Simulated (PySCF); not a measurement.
## HBr: a changed input and its effect

System: HBr.
Method of the first run: RKS PBE0-D4/def2-TZVPP, density fitting (PySCF 2.14.0).

The geometry comes from this level: PBE0-D4/def2-TZVP. Text and figures count atoms from 1; the logs count them from 0 in places.

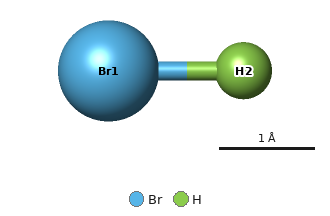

The structure as given in the input (ball-and-stick view, seen on its broad side; atoms are numbered from 1 in the order of the input). Bond lengths as drawn: Br–H 1.42 Å.

### Input file, the first run
```python
import json, numpy as np
from pyscf import gto, scf, dft, mp, cc
EV, BOHR = 27.211386245988, 0.529177210903
mol = gto.M(atom="""
Br 2.314105 -2.092760 0.604065
H 1.348069 -1.059952 0.466307
""", basis="def2-tzvpp", charge=0, spin=0, max_memory=8670, verbose=0)
def mean_field(mol, dm=None):
    mf = dft.RKS(mol, xc="pbe0").density_fit()
    mf.conv_tol = 1e-9; mf.grids.level = 4
    mf.kernel(dm0=dm)
    if not mf.converged: mf = mf.newton().run(mf.mo_coeff, mf.mo_occ)
    assert mf.converged
    return mf
def d4(mol):
    from pyscf.dispersion.dftd4 import DFTD4Dispersion
    real = gto.M(atom=[(mol.atom_pure_symbol(i), mol.atom_coord(i)) for i in range(2)], unit='B', charge=mol.charge, spin=None, basis='def2-svp', verbose=0)
    r = DFTD4Dispersion(real, xc="pbe0", atm=True).get_dispersion(grad=True); return r["energy"], r["gradient"]
def energy_and_gradient(mol, dm=None):
    mf = mean_field(mol, dm); e, g = d4(mol)
    return mf, (mf.e_tot + e) * EV, (mf.nuc_grad_method().kernel()[:2] + g) * EV / BOHR
out = {}
mf = mean_field(mol); e = d4(mol)[0]
out.update(energy=(mf.e_tot + e) * EV, converged=True, dispersion=e * EV)
out['s2'] = mf.spin_square()[0]; out['nelec'] = mol.nelec
print(f"Total energy {out['energy']:.6f} eV, <S^2> {out['s2']:.4f}")
json.dump(out, open("out.json", "w"), default=float)
```

Launched with:
```bash
OMP_NUM_THREADS=4 python run.py
```

Hardware: 4 threads of Arm Neoverse V1, 23 GiB of memory available, shared host.

### Output (the first run)
```
Total energy -70054.601027 eV, <S^2> 0.0000
```

The input of the second run differs as follows (lines with − go, lines with + come):
```diff
-    mf = dft.RKS(mol, xc="pbe0").density_fit()
+    mf = dft.RKS(mol, xc="pbe").density_fit()
-    r = DFTD4Dispersion(real, xc="pbe0", atm=True).get_dispersion(grad=True); return r["energy"], r["gradient"]
+    r = DFTD4Dispersion(real, xc="pbe", atm=True).get_dispersion(grad=True); return r["energy"], r["gradient"]
```

How does the second run compare with the first run?

The total energies belong to different models, so their difference says nothing on which is more stable or more accurate. The functional changes from PBE0 to PBE.

### Output (the second run)
```
Total energy -70052.144970 eV, <S^2> 0.0000
```

### The two runs side by side

| quantity | the first run | the second run |
| --- | --- | --- |
| outcome | converged | converged |
| total energy (hartree) | −2574.459103 | −2574.368845 |
| basis functions | 62 | 62 |
| wall time (shared host) | 1.2 s | 1.3 s |
